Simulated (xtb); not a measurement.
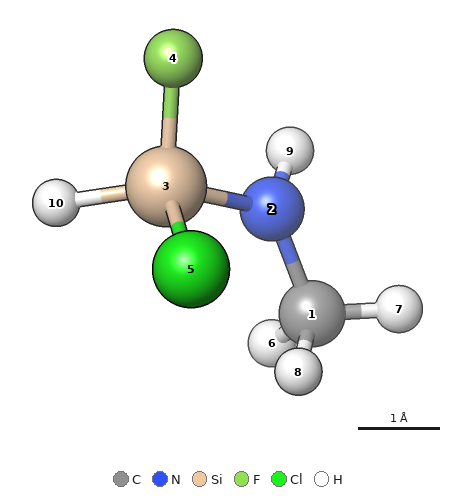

Figure 1. The input geometry (ball-and-stick view, seen at a tilt; atoms are numbered from 1 in the order of the input). Bond lengths as drawn: Cl–Si 2.00 Å, C–H 1.09 Å, C–N 1.45 Å, F–Si 1.61 Å, H–N 1.01 Å, H–Si 1.45 Å and N–Si 1.71 Å.

CH₅ClFNSi: energy and gradient calculation

The run: energy and gradient calculation of CH₅ClFNSi, SMILES CN[SiH](F)Cl. Method and program: GFN-FF (xtb 6.7.1).

The geometry was optimised with GFN2-xTB.

The program's output:
```
* xtb version 6.7.1
   ID    Z sym.   atoms
    1    6 c      1
    2    7 n      2
    3   14 si     3
    4    9 f      4
    5   17 cl     5
    6    1 h      6-10

           -------------------------------------------------
          |                Calculation Setup                |
           -------------------------------------------------

          program call               : xtb --gff --grad -- coord
          coordinate file            : coord
          omp threads                :                     1

          ==================== Thresholds ====================
          CN  :   150.00000
          rep :   500.00000
          disp:  2500.00000
          HB1 :   250.00000
          HB2 :   450.00000

          Pauling EN used:
          Z : 1  EN :  2.20
          Z : 6  EN :  2.55
          Z : 7  EN :  3.04
          Z : 9  EN :  3.98
          Z :14  EN :  1.90
          Z :17  EN :  3.16
          electric field strengths (au): 0.000

           -------------------------------------------------
          |           Force Field Initialization            |
           -------------------------------------------------

          distances ...
          ----------------------------------------
          generating topology and atomic info file ...
          pair mat ...
          computing topology distances matrix with Floyd-Warshall algo ...
          making topology EEQ charges ...
          #fragments for EEQ constrain: 1
          ----------------------------------------
          generating topology and atomic info file ...
          pair mat ...
          computing topology distances matrix with Floyd-Warshall algo ...
          making topology EEQ charges ...
          #fragments for EEQ constrain: 1
          rings ...
          # BATM   42
          # H in HB   5

  atom   neighbors  erfCN metchar sp-hybrid imet pi  qest     coordinates
    1  c       4    3.50   0.00         3    0    0  -0.014   -1.911590    0.889759   -1.675091
    2  n       3    2.79   0.00         3    0    0  -0.248   -0.385769    0.923868    0.592410
    3  si      4    3.50   0.03         3    0    0   0.376    1.881203   -1.227963    1.375853
    4  f       1    0.98   0.00         0    0    0  -0.328    3.233284    0.036963    3.786274
    5  cl      1    0.98   0.00         0    0    0  -0.135    4.316909   -1.516826   -1.494736
    6  h       1    0.97   0.00         0    0    0   0.065   -3.656223   -0.192903   -1.425042
    7  h       1    0.97   0.00         0    0    0   0.065   -2.404941    2.816372   -2.215061
    8  h       1    0.97   0.00         0    0    0   0.065   -0.828513    0.037209   -3.200157
    9  h       1    0.98   0.00         0    0    0   0.141   -1.237733    1.862816    2.015771
   10  h       1    0.96   0.01         0    0    0   0.015    1.150787   -3.726030    2.245259

          #atoms :   10
          #bonds :   9
          #angl  :   15
          #tors  :   13
          #nmol  :   1
          #optfrag :   1
           -------------------------------------------------
          |                   G F N - F F                   |
          |          A general generic force-field          |
          |                  Version 1.0.3                  |
           -------------------------------------------------
          Number of HB bonds (bound hydrogen)     78
          Number of HB bonds (unbound hydrogen)   12
          Number of XB bonds                      0

 E+G (total)                   0 d,  0 h,  0 min,  0.000 sec
 distance/D3 list               ...        0 min,  0.000 sec (  0.976%)
 non bonded repulsion           ...        0 min,  0.000 sec ( 14.173%)
 dCN                            ...        0 min,  0.000 sec (  4.400%)
 EEQ energy and q               ...        0 min,  0.000 sec ( 10.899%)
 D3                             ...        0 min,  0.000 sec ( 12.642%)
 EEQ gradient                   ...        0 min,  0.000 sec (  4.824%)
 bonds                          ...        0 min,  0.000 sec (  8.987%)
 bend and torsion               ...        0 min,  0.000 sec ( 15.897%)
 bonded ATM                     ...        0 min,  0.000 sec (  5.781%)
 HB/XB (incl list setup)        ...        0 min,  0.000 sec ( 15.744%)

         :::::::::::::::::::::::::::::::::::::::::::::::::::::
         ::                     SUMMARY                     ::
         :::::::::::::::::::::::::::::::::::::::::::::::::::::
         :: total energy              -1.139670363795 Eh    ::
         :: gradient norm              0.060448905083 Eh/a0 ::
         ::.................................................::
         :: bond energy               -1.172153390104 Eh    ::
         :: angle energy               0.021234991941 Eh    ::
         :: torsion energy             0.004248449151 Eh    ::
         :: repulsion energy           0.067243380538 Eh    ::
         :: electrostat energy        -0.055735117230 Eh    ::
         :: dispersion energy         -0.004783384995 Eh    ::
         :: HB energy                  0.000000000000 Eh    ::
         :: XB energy                  0.000000000000 Eh    ::
         :: bonded atm energy          0.000274706903 Eh    ::
         :: external energy            0.000000000000 Eh    ::
         :: add. restraining           0.000000000000 Eh    ::
         :: total charge               0.000000000000 e     ::
         :::::::::::::::::::::::::::::::::::::::::::::::::::::

           -------------------------------------------------
          |                Property Printout                |
           -------------------------------------------------

molecular dipole:
                 x           y           z       tot (Debye)
 q only:       -1.447      -0.152      -0.602       4.003

           -------------------------------------------------
          | TOTAL ENERGY               -1.139670363795 Eh   |
          | GRADIENT NORM               0.060448905083 Eh/α |
           -------------------------------------------------
########################################################################
[WARNING] Runtime exception occurred
-1- gfnff_setup: Could not read topology file.
########################################################################

------------------------------------------------------------------------
------------------------------------------------------------------------
 total:
 *  cpu-time:     0 d,  0 h,  0 min,  0.004 sec
 * ratio c/w:     0.931 speedup
 SCF:
 *  cpu-time:     0 d,  0 h,  0 min,  0.001 sec
 * ratio c/w:     0.997 speedup
```

This output came from the following input.

The input (coord):
```
$coord
     -1.911590255888      0.889758648519     -1.675091031391  c
     -0.385768691081      0.923868205068      0.592410242809  n
      1.881203459804     -1.227962933043      1.375852899556  si
      3.233283604712      0.036963042998      3.786274160561  f
      4.316909256356     -1.516826468453     -1.494735570056  cl
     -3.656223208665     -0.192903242802     -1.425042470580  h
     -2.404941055244      2.816372227097     -2.215061374241  h
     -0.828512624820      0.037208707394     -3.200156705748  h
     -1.237732817107      1.862816424611      2.015770857138  h
      1.150786518113     -3.726029691708      2.245259197713  h
$end
```

Launched with:
```bash
xtb --gff --grad -- coord | tee out.txt
```

Key numbers:

| quantity | value |
| --- | --- |
| outcome | converged |
| total energy | −1.139670 hartree |
| dispersion energy | −0.004783 hartree |
| largest force | 1.905 eV/Å |
| dipole moment | 4.00 D |
| hardware | 1 thread of Intel Xeon (Sapphire Rapids), 192 GiB of memory available, shared host |
| peak memory | 0.069 GiB |
